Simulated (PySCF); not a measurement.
# C6H6ClN+ (doublet): open-shell or spin-flip excitations

Wanted: open-shell or spin-flip excitations for C6H6ClN+ (doublet) (`[NH2+]c1cccc(Cl)c1`).

Programs: PySCF 2.14.0, with routines of our own; each step states its level. All values are computed. Atoms count from 0.

## 1. The system as given

14 atoms, charge 1, multiplicity 2; geometry from: GFN2-xTB.

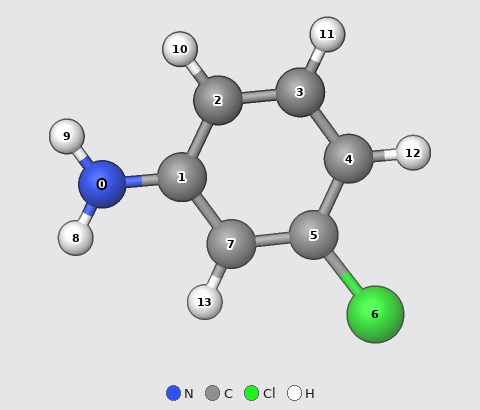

The starting geometry (nitrogen blue, carbon grey, chlorine green, hydrogen white).

## 2. Open-shell or spin-flip excitations: unrestricted TDA CAM-B3LYP/def2-SVP

Job settings and geometry (Å):

```
{"job": {"kind": "uabs", "xc": "CAM-B3LYP", "basis": "def2-SVP", "nstates": 10, "tda": true}, "charge": 1, "multiplicity": 2}
N      2.266262     0.204892    -0.125927
C      0.941836     0.078075    -0.053478
C      0.356905    -1.226949     0.017062
C     -1.008036    -1.369924     0.094998
C     -1.831495    -0.247501     0.106187
C     -1.264692     1.047747     0.032131
Cl    -2.313463     2.395793     0.038659
C      0.100969     1.209406    -0.046374
H      2.697994     1.117074    -0.176626
H      2.869498    -0.605565    -0.133415
H      1.003275    -2.092176     0.006785
H     -1.447914    -2.353913     0.148363
H     -2.903526    -0.354134     0.171177
H      0.531708     2.196701    -0.101707
```

Method: unrestricted TDA CAM-B3LYP/def2-SVP, vertical, gas phase, core orbitals frozen in the response.

Command:

```bash
OMP_NUM_THREADS=1 python excited_run.py task.json out
```

One launch serves the whole session: the jobs run in the order shown.

What it wrote:

```text
coarse grid: 12928 points
cycle   1  E = -746.2662437953  dE =  1.927e+00  |g| = 2.789e-01  |ddm| = 3.534e+00
cycle   2  E = -746.2841088524  dE = -1.787e-02  |g| = 2.728e-01  |ddm| = 9.561e-01
cycle   3  E = -746.3217243003  dE = -3.762e-02  |g| = 3.748e-02  |ddm| = 3.884e-01
cycle   4  E = -746.3227510090  dE = -1.027e-03  |g| = 1.971e-02  |ddm| = 7.777e-02
cycle   5  E = -746.3230712277  dE = -3.202e-04  |g| = 7.540e-03  |ddm| = 3.027e-02
cycle   6  E = -746.3231979213  dE = -1.267e-04  |g| = 4.330e-03  |ddm| = 1.819e-02
cycle   7  E = -746.3232644616  dE = -6.654e-05  |g| = 2.572e-03  |ddm| = 1.686e-02
cycle   8  E = -746.3232821238  dE = -1.766e-05  |g| = 1.427e-03  |ddm| = 8.969e-03
cycle   9  E = -746.3232874220  dE = -5.298e-06  |g| = 6.013e-04  |ddm| = 5.284e-03
final grid: 122224 points
cycle  10  E = -746.4236412737  dE = -3.066e-05  |g| = 2.713e-03  |ddm| = 2.553e-02
cycle  11  E = -746.4236420904  dE = -8.167e-07  |g| = 2.627e-03  |ddm| = 6.727e-03
cycle  12  E = -746.4236453243  dE = -3.234e-06  |g| = 3.055e-04  |ddm| = 2.904e-03
cycle  13  E = -746.4236454024  dE = -7.810e-08  |g| = 2.111e-04  |ddm| = 5.500e-04
cycle  14  E = -746.4236454553  dE = -5.293e-08  |g| = 7.956e-05  |ddm| = 4.083e-04
cycle  15  E = -746.4236454748  dE = -1.952e-08  |g| = 5.589e-05  |ddm| = 2.670e-04
cycle  16  E = -746.4236454856  dE = -1.075e-08  |g| = 2.534e-05  |ddm| = 2.448e-04
cycle  17  E = -746.4236454875  dE = -1.912e-09  |g| = 1.147e-05  |ddm| = 1.047e-04
cycle  18  E = -746.4236454879  dE = -4.318e-10  |g| = 6.384e-06  |ddm| = 4.327e-05
converged SCF energy = -746.4236454879

Static polarisability (au): isotropic 81.331, principal 33.157 82.239 128.598

<S^2> of the reference = 0.7906 (exact 0.7500)

Excitations
state   eV       nm        f      <S^2>   main configurations
  1   1.5372    806.6   0.00811   0.821   Hb->Lb 0.90
  2   3.2101    386.2   0.08508   0.869   H-2b->Lb 0.79
  3   3.3264    372.7   0.00000   0.829   H-1b->Lb 0.96
  4   4.4888    276.2   0.00257   2.151   Ha->La 0.28, Hb->L+1b 0.26, H-1a->L+1a 0.21, H-3b->Lb 0.09
  5   4.5746    271.0   0.00001   0.814   H-4b->Lb 0.95
  6   4.8559    255.3   0.00464   1.176   H-3b->Lb 0.63, H-1a->La 0.09
  7   5.0313    246.4   0.00034   0.822   H-5b->Lb 0.95
  8   5.2136    237.8   0.00246   1.293   Ha->L+1a 0.53, H-1a->La 0.41
  9   5.4335    228.2   0.05935   2.157   Hb->L+2b 0.33, Ha->La 0.28, H-1a->L+1a 0.24
 10   5.7442    215.8   0.21860   1.047   Ha->La 0.25, H-3b->Lb 0.14, Ha->L+1a 0.12, Hb->L+1b 0.10
```

Run time: 44 s. Hardware: 1 thread of Arm Neoverse V1, shared host.

In short:

```tsv
quantity	value
⟨S²⟩	0.791
```

Löwdin spin populations:

N0 0.31; C1 0.07; C2 0.27; C3 -0.12; C4 0.38; C5 -0.06; Cl6 0.01; C7 0.12; H8 0.00; H9 0.00; H10 0.00; H11 0.00; H12 0.00; H13 0.00

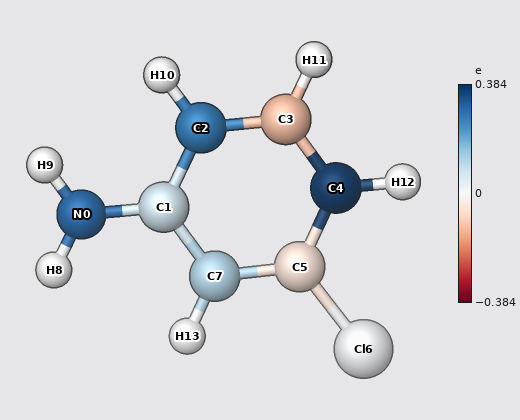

Löwdin spin populations, as colours on the atoms.

## 3. Open-shell or spin-flip excitations: unrestricted TDA CAM-B3LYP/def2-SVP in tetrahydrofuran

Settings changed since step 2:

```diff
@@ -1,2 +1,2 @@
-{"job": {"kind": "uabs", "xc": "CAM-B3LYP", "basis": "def2-SVP", "nstates": 10, "tda": true}, "charge": 1, "multiplicity": 2}
+{"job": {"kind": "uabs", "xc": "CAM-B3LYP", "basis": "def2-SVP", "nstates": 10, "tda": true, "solvent": "tetrahydrofuran", "pol": false}, "charge": 1, "multiplicity": 2}
 N      2.266262     0.204892    -0.125927
```

Method: unrestricted TDA CAM-B3LYP/def2-SVP, vertical, IEF-PCM tetrahydrofuran (non-equilibrium linear response), core orbitals frozen in the response.

What it wrote:

```text
coarse grid: 12928 points
cycle   1  E = -746.3555482713  dE =  1.838e+00  |g| = 2.611e-01  |ddm| = 3.546e+00
cycle   2  E = -746.3745443825  dE = -1.900e-02  |g| = 2.382e-01  |ddm| = 7.272e-01
cycle   3  E = -746.4018537052  dE = -2.731e-02  |g| = 3.614e-02  |ddm| = 2.886e-01
cycle   4  E = -746.4028530290  dE = -9.993e-04  |g| = 2.200e-02  |ddm| = 7.471e-02
cycle   5  E = -746.4032198618  dE = -3.668e-04  |g| = 7.424e-03  |ddm| = 2.846e-02
cycle   6  E = -746.4033786999  dE = -1.588e-04  |g| = 5.335e-03  |ddm| = 2.110e-02
cycle   7  E = -746.4034632321  dE = -8.453e-05  |g| = 2.647e-03  |ddm| = 1.853e-02
cycle   8  E = -746.4034899633  dE = -2.673e-05  |g| = 1.298e-03  |ddm| = 1.192e-02
cycle   9  E = -746.4034965547  dE = -6.591e-06  |g| = 6.151e-04  |ddm| = 6.471e-03
final grid: 122224 points
cycle  10  E = -746.5037883644  dE = -3.151e-05  |g| = 2.718e-03  |ddm| = 2.599e-02
cycle  11  E = -746.5037898636  dE = -1.499e-06  |g| = 2.429e-03  |ddm| = 6.007e-03
cycle  12  E = -746.5037925778  dE = -2.714e-06  |g| = 3.110e-04  |ddm| = 2.386e-03
cycle  13  E = -746.5037927012  dE = -1.234e-07  |g| = 2.191e-04  |ddm| = 5.429e-04
cycle  14  E = -746.5037927986  dE = -9.736e-08  |g| = 9.592e-05  |ddm| = 5.329e-04
cycle  15  E = -746.5037928675  dE = -6.891e-08  |g| = 6.493e-05  |ddm| = 6.335e-04
cycle  16  E = -746.5037928893  dE = -2.179e-08  |g| = 3.343e-05  |ddm| = 3.903e-04
cycle  17  E = -746.5037928952  dE = -5.899e-09  |g| = 1.867e-05  |ddm| = 1.926e-04
cycle  18  E = -746.5037928975  dE = -2.285e-09  |g| = 9.075e-06  |ddm| = 1.467e-04
cycle  19  E = -746.5037928978  dE = -2.933e-10  |g| = 4.985e-06  |ddm| = 5.219e-05
converged SCF energy = -746.5037928978

<S^2> of the reference = 0.7981 (exact 0.7500)

Excitations
state   eV       nm        f      <S^2>   main configurations
  1   1.7955    690.5   0.00802   0.822   Hb->Lb 0.92
  2   3.3559    369.5   0.11120   0.860   H-1b->Lb 0.80
  3   3.9705    312.3   0.00000   0.832   H-2b->Lb 0.93
  4   4.4991    275.6   0.00301   2.253   Hb->L+1b 0.28, Ha->La 0.21, H-1a->La 0.17, H-1a->L+1a 0.16
  5   4.7160    262.9   0.00001   0.821   H-4b->Lb 0.92
  6   5.1537    240.6   0.00739   1.093   Ha->La 0.27, H-3b->Lb 0.26, H-1a->La 0.23, Ha->L+1a 0.10
  7   5.2116    237.9   0.00051   0.837   H-5b->Lb 0.94
  8   5.2392    236.6   0.02205   0.964   H-3b->Lb 0.40, Ha->L+1a 0.36
  9   5.5229    224.5   0.10821   2.132   Ha->La 0.25, Hb->L+2b 0.21, H-1a->L+1a 0.21
 10   5.6571    219.2   0.26975   1.491   Ha->L+1a 0.23, H-1a->L+1a 0.19, H-1a->La 0.09, Hb->L+2b 0.08
```

Wall time 36 s (1 thread of Arm Neoverse V1, shared host).

In short:

```tsv
quantity	value
⟨S²⟩	0.798
```

## 4. Open-shell or spin-flip excitations: CAM-B3LYP/def2-SVP

Settings changed since step 3:

```diff
@@ -1,2 +1,2 @@
-{"job": {"kind": "uabs", "xc": "CAM-B3LYP", "basis": "def2-SVP", "nstates": 10, "tda": true, "solvent": "tetrahydrofuran", "pol": false}, "charge": 1, "multiplicity": 2}
+{"job": {"kind": "uabs", "xc": "CAM-B3LYP", "basis": "def2-SVP", "nstates": 15, "tda": true, "spin_flip": true, "scf": {"max_cycle": 67}}, "charge": 1, "multiplicity": 2}
 N      2.266262     0.204892    -0.125927
```

Level: CAM-B3LYP/def2-SVP.

What it wrote:

```text
NotImplementedError: spin flip needs a reference with two or more unpaired electrons
```

It took 23 s on 1 thread of Arm Neoverse V1, shared host.

Diagnosis: The input was refused with the message shown. The remedy is to check the setting that the message names.

## 5. What came out

```
                                                                                                              quantity                               value
                   lowest and brightest state of nearly pure spin, of 10 (step 2, unrestricted TDA CAM-B3LYP/def2-SVP)         1.54 eV; 3.21 eV, f = 0.085
lowest and brightest state of nearly pure spin, of 10 (step 3, unrestricted TDA CAM-B3LYP/def2-SVP in tetrahydrofuran)         1.80 eV; 3.36 eV, f = 0.111
                                                                                                                  runs  1 failed, 0 ended on unsound input
```

**Reading.** States whose ⟨S²⟩ lies well above the reference's are mixtures of spin states, an artefact of the unrestricted response, and are left out of the summary. The lowest state of nearly pure spin runs from 1.54 to 1.80 eV over the runs.
